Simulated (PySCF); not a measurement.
**CISD/STO-3G run of CH4O (SMILES CO)**

What is the energy change on altering one bond length of CH4O at CISD/STO-3G? 

The results are computed with PySCF 2.14.0.

**1. The structure to begin with**

The species is CH4O (6 atoms), typed as a singlet with charge 0. As SMILES, `CO`. The coordinates come from a PBE0-D4/def2-TZVP relaxation.

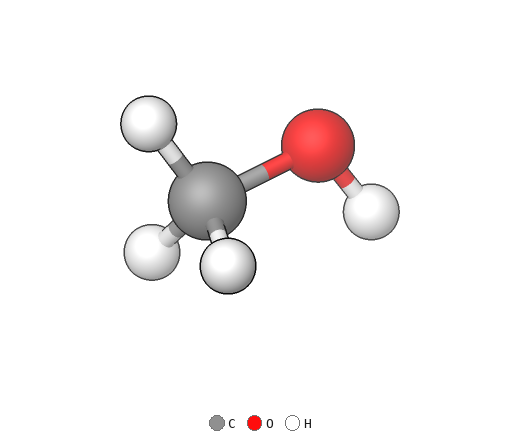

The structure, seen from a chosen angle (carbon grey, oxygen red, hydrogen white).

**2. The energy at CISD/STO-3G**

The input, input.py:

```python
from pyscf import gto, ci

mol = gto.M(
    atom='''
C   -0.088400  -0.207400  -0.275700
O   -0.165000   0.316500   1.030100
H   -0.864700  -0.968400  -0.360900
H    0.878800  -0.683600  -0.479200
H   -0.272700   0.554400  -1.043400
H    0.512100   0.988500   1.129100
''',
    max_memory=1860,
    basis='sto-3g',
    verbose=4,
)

myscf = mol.RHF()
myscf.conv_tol = 1e-10
myscf.kernel()
if not myscf.converged:
    myscf = myscf.newton().run(myscf.mo_coeff, myscf.mo_occ)

cisd = ci.CISD(myscf, frozen=2)
cisd.kernel()
e_final = cisd.e_tot
print('Final energy', e_final)
```

Command:

```bash
OMP_NUM_THREADS=1 python input.py
```

The program printed:

```text
PySCF version 2.14.0

[INPUT] num. atoms = 6
[INPUT] num. electrons = 18
[INPUT] charge = 0
[INPUT] spin (= nelec alpha-beta = 2S) = 0
[INPUT] symmetry False subgroup None
[INPUT] Mole.unit = angstrom
[INPUT] Symbol           X                Y                Z      unit          X                Y                Z       unit  Magmom
[INPUT]  1 C     -0.088400000000  -0.207400000000  -0.275700000000 AA   -0.167051789412  -0.391929198235  -0.520997492543 Bohr   0.0
[INPUT]  2 O     -0.165000000000   0.316500000000   1.030100000000 AA   -0.311804810553   0.598098318425   1.946606880914 Bohr   0.0
[INPUT]  3 H     -0.864700000000  -0.968400000000  -0.360900000000 AA   -1.634046179911  -1.830010779029  -0.682002158356 Bohr   0.0
[INPUT]  4 H      0.878800000000  -0.683600000000  -0.479200000000 AA    1.660691318268  -1.291816778753  -0.905556758892 Bohr   0.0
[INPUT]  5 H     -0.272700000000   0.554400000000  -1.043400000000 AA   -0.515328314169   1.047664163459  -1.971740238371 Bohr   0.0
[INPUT]  6 H      0.512100000000   0.988500000000   1.129100000000 AA    0.967728748390   1.867994274133   2.133689767246 Bohr   0.0

nuclear repulsion = 40.4580026256667
number of shells = 10
number of NR pGTOs = 42
number of NR cGTOs = 14
basis = sto-3g
ecp = {}

******** <class 'pyscf.scf.hf.RHF'> ********
method = RHF
initial guess = minao
damping factor = 0
level_shift factor = 0
DIIS = <class 'pyscf.scf.diis.CDIIS'>
diis_start_cycle = 1
diis_space = 8
diis_damp = 0
SCF conv_tol = 1e-10
SCF conv_tol_grad = None
SCF max_cycles = 50
direct_scf = True
direct_scf_tol = 1e-13
Set gradient conv threshold to 1e-05
Initial guess from minao.
init E= -113.604230843475
  HOMO = -0.300468547503831  LUMO = 0.407319950333162  gap/eV = 19.25991
cycle= 1 E= -113.490955302078  delta_E= 0.113  |g|= 0.391  |ddm|= 2.66
  HOMO = -0.247727431065628  LUMO = 0.614290210223776  gap/eV = 23.45669
cycle= 2 E= -113.54431461615  delta_E= -0.0534  |g|= 0.088  |ddm|= 0.606
  HOMO = -0.350525738223234  LUMO = 0.592060924690835  gap/eV = 25.64909
cycle= 3 E= -113.546655945793  delta_E= -0.00234  |g|= 0.0161  |ddm|= 0.116
  HOMO = -0.356584100709642  LUMO = 0.588486737767156  gap/eV = 25.71669
cycle= 4 E= -113.546794187791  delta_E= -0.000138  |g|= 0.00237  |ddm|= 0.0352
  HOMO = -0.355578481161285  LUMO = 0.589601612813961  gap/eV = 25.71966
cycle= 5 E= -113.546796966229  delta_E= -2.78e-06  |g|= 0.000475  |ddm|= 0.00483
  HOMO = -0.355779729559511  LUMO = 0.589416459590612  gap/eV = 25.72010
cycle= 6 E= -113.546797109127  delta_E= -1.43e-07  |g|= 4.43e-05  |ddm|= 0.00126
  HOMO = -0.355786327098781  LUMO = 0.589426108262322  gap/eV = 25.72054
cycle= 7 E= -113.546797110333  delta_E= -1.21e-09  |g|= 8.07e-06  |ddm|= 0.000107
  HOMO = -0.355786585623103  LUMO = 0.589423330280925  gap/eV = 25.72047
cycle= 8 E= -113.546797110373  delta_E= -3.94e-11  |g|= 1.6e-06  |ddm|= 1.95e-05
  HOMO = -0.355786741082895  LUMO = 0.589423750878281  gap/eV = 25.72049
Extra cycle  E= -113.546797110374  delta_E= -1.62e-12  |g|= 6.64e-07  |ddm|= 3.19e-06
converged SCF energy = -113.546797110374

******** <class 'pyscf.ci.cisd.RCISD'> ********
CISD nocc = 7, nmo = 12
frozen orbitals 2
max_cycle = 50
direct = 0
conv_tol = 1e-09
max_cycle = 50
max_space = 12
lindep = 0
nroots = 1
Init t2, MP2 energy = -0.0866094737587249
RCISD converged
E(RCISD) = -113.6589708873093  E_corr = -0.1121737769350939
Final energy -113.65897088730927
```

It took 0.62 s on 1 thread of Arm Neoverse V2, shared host; peak memory 0.12 GiB.

**3. The distorted shape at the same level**

The input, run.py:

```python
from pyscf import gto, ci

molecule = gto.M(
    atom='''
C   -0.050100  -0.469353  -0.928608
O   -0.165000   0.316500   1.030100
H   -0.826400  -1.230353  -1.013808
H    0.917100  -0.945553  -1.132108
H   -0.234400   0.292447  -1.696308
H    0.512100   0.988500   1.129100
''',
    verbose=3,
    max_memory=1860,
    basis='sto-3g',
)

mf = molecule.RHF()
mf.conv_tol = 1e-10
mf.kernel()
if not mf.converged:
    mf = mf.newton().run(mf.mo_coeff, mf.mo_occ)

cisd = ci.CISD(mf, frozen=2)
cisd.kernel()
energy = cisd.e_tot
print(f'total energy: {energy:.8f} hartree')
```

Command:

```bash
OMP_NUM_THREADS=1 python run.py
```

The program printed:

```text
converged SCF energy = -113.361211187815
E(RCISD) = -113.542374016059  E_corr = -0.1811628282440121
total energy: -113.54237402 hartree
```

Wall time 0.69 s (1 thread of Arm Neoverse V2, shared host); peak memory 0.12 GiB.

**4. What came out**

Level: CISD/STO-3G, 2 core orbitals frozen.

| quantity | value |
| --- | --- |
| first shape: total energy | -113.65897 Eh |
| first shape: dipole moment (Hartree–Fock density) | 1.48 D |
| first shape: HOMO energy (Hartree–Fock orbitals) | -9.68 eV |
| first shape: LUMO energy (Hartree–Fock orbitals) | 16.04 eV |
| first shape: HOMO–LUMO gap (Hartree–Fock orbitals) | 25.72 eV |
| first shape: correlation energy (2 core orbitals frozen) | -112.2 mEh |
| distorted shape: total energy | -113.54237 Eh |
| distorted shape: dipole moment (Hartree–Fock density) | 1.54 D |
| distorted shape: HOMO energy (Hartree–Fock orbitals) | -8.29 eV |
| distorted shape: LUMO energy (Hartree–Fock orbitals) | 5.64 eV |
| distorted shape: HOMO–LUMO gap (Hartree–Fock orbitals) | 13.93 eV |
| distorted shape: correlation energy (2 core orbitals frozen) | -181.2 mEh |
| energy change with the C1–O2 bond stretched from 1.409 to 2.114 Å | 3.173 eV |

In words: One bond (distorted shape) is far stretched, which a spin-restricted single reference describes badly; a broken-symmetry solution may lie lower. With the C1–O2 bond stretched from 1.409 to 2.114 Å the energy rises by 3.17 eV (306 kJ/mol). The first shape isn't relaxed at this level, so the change isn't measured from a minimum. A restricted reference can't describe the breaking bond well at this length.
